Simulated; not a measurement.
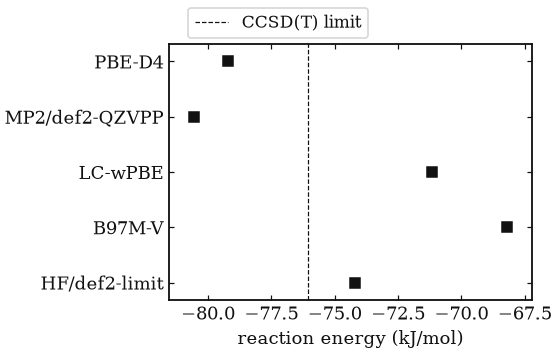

Electronic reaction energy of C₂H₉NSi (CC[SiH2]N) + H₂Te ([TeH2]) → SiNH₅Te (N[SiH2][TeH]) + C₂H₆ (CC) (SMILES in brackets) at several levels (functionals in def2-TZVPP unless a basis is named), isolated molecules at PBE0-D4 triple-zeta geometries, minima by their frequencies, no zero-point or thermal terms. The line is frozen-core CCSD(T) at the basis limit (MP2 extrapolated from triple and quadruple zeta, plus CCSD(T) less MP2 in a smaller set). No dispersion term is added to LC-wPBE. The distance of MP2/def2-QZVPP to the limit includes basis error. Core potentials past Kr. The limit lies 6.9 kJ/mol from CCSD(T)/def2-TZVPP, so the line itself is uncertain by a part of that.

What range do the values span, the line included?

Answer. From −80.6 kJ/mol (MP2/def2-QZVPP) to −68.2 kJ/mol (B97M-V).

Give the values.

Answer.
| level | kJ/mol | less CCSD(T) limit |
| --- | --- | --- |
| PBE-D4 | −79.2 | −3.2 |
| MP2/def2-QZVPP | −80.6 | −4.5 |
| LC-wPBE | −71.1 | 4.9 |
| B97M-V | −68.2 | 7.8 |
| HF/def2-limit | −74.2 | 1.9 |
| CCSD(T) limit | −76.0 | 0.0 |

Known limits of this run: outer-core shells are correlated without core-valence functions, which makes the correlated values less sure; spin-orbit coupling is left out, and with Te it can shift these values; one conformer of each flexible molecule.
